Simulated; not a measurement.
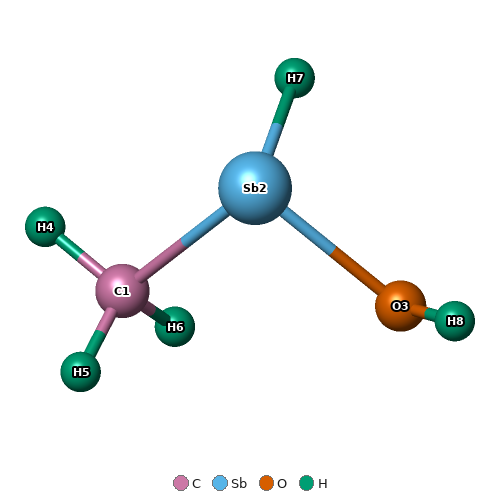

The system is CH₅OSb, SMILES [CH3][SbH][OH]; the picture shows the reference structure. The first coordinate is: umbrella angle at Sb2 (between each of its bonds and their common axis; 90 is planar); the second: change of the bonds Sb2–C1, Sb2–O3, Sb2–H7, all alike. Nothing is relaxed (all other coordinates rigid). Grid: 15 × 15 points. Points are written as (first, second). Energies: kJ/mol, counted from the relaxed molecule at the same level. Energies and slopes of some neighbouring points disagree (a jump in structure or state, or too coarse a mesh). Level of theory: RHF/def2-SVP.

Its coordinates:

```xyz
8

C    -0.7319    0.9080   -0.3086
Sb    0.9435    0.0487    0.7422
O     0.3437   -1.8155    0.4587
H    -0.4726    1.9003   -0.6800
H    -1.5878    0.9905    0.3603
H    -0.9874    0.2589   -1.1450
H     1.9749    0.0996   -0.6152
H     0.5176   -2.3905    1.1877
```

Range: umbrella angle at Sb2 (between each of its bonds and their common axis; 90 is planar) from 46.0 to 134.0°; change of the bonds Sb2–C1, Sb2–O3, Sb2–H7, all alike from −0.214 to 0.331 Å.

Question: Predict the map.

Answer: The lowest grid point is at (121.4°, −0.019 Å), 1.1 kJ/mol from the relaxed molecule at the same level. Some other grid points that lie below all their computed neighbours, which need not make them true minima: (58.6°, 0.019 Å) (3.2 kJ/mol higher). The highest grid point, (90.0°, 0.331 Å), lies 519 kJ/mol above the lowest.

```csv
"second ↓, first →",46.0,52.3,58.6,64.9,71.2,77.4,83.7,90.0,96.3,102.6,108.8,115.1,121.4,127.7,134.0
0.331,250,198,183,199,244,314,410,520,438,338,262,212,189,195,233
0.292,220,166,150,166,213,285,383,487,410,308,230,178,154,162,202
0.253,193,135,118,135,183,258,357,454,382,279,200,146,122,130,174
0.214,168,107,89,106,156,232,333,421,356,253,171,116,92,101,148
0.175,148,82,63,81,131,209,311,392,332,228,146,90,65,75,125
0.136,131,62,40,58,110,190,291,364,309,207,123,66,42,53,107
0.097,120,46,23,40,93,174,274,341,290,190,105,47,22,36,93
0.058,115,35,10,28,81,162,261,322,275,176,91,33,9,24,86
0.019,118,32,4,21,75,157,253,309,264,169,84,25,1,18,86
−0.019,129,36,6,22,76,158,251,303,261,167,83,24,1,21,93
−0.058,150,50,17,32,85,167,257,305,265,174,90,32,10,32,111
−0.097,183,75,38,52,105,185,273,317,278,191,108,50,29,55,140
−0.136,230,113,72,84,137,216,300,341,303,219,137,80,61,90,183
−0.175,293,167,121,131,182,260,341,378,342,260,180,124,107,141,242
−0.214,376,239,187,195,245,321,398,433,398,318,240,186,171,209,319
```

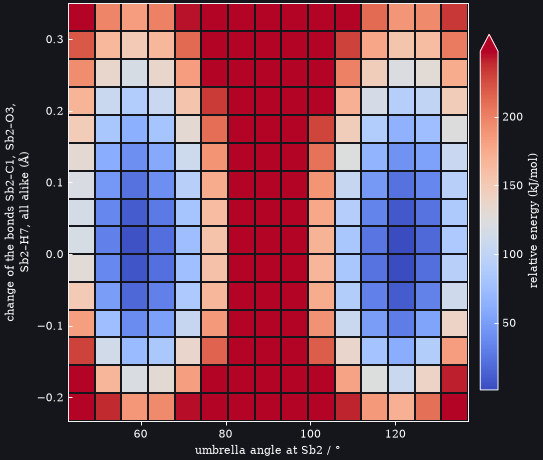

Drawn: one coloured cell a grid point, one colour for all values above the top of the scale.

Each point was launched as `dft run input.yaml --threads 1 --pin off --max-ram 2560MiB --backend cpu --events-out ev --progress --plain --runs-dir out`. The whole map (225 points run) took 5.7 min on 1 thread of Arm Neoverse V2, on a shared host.
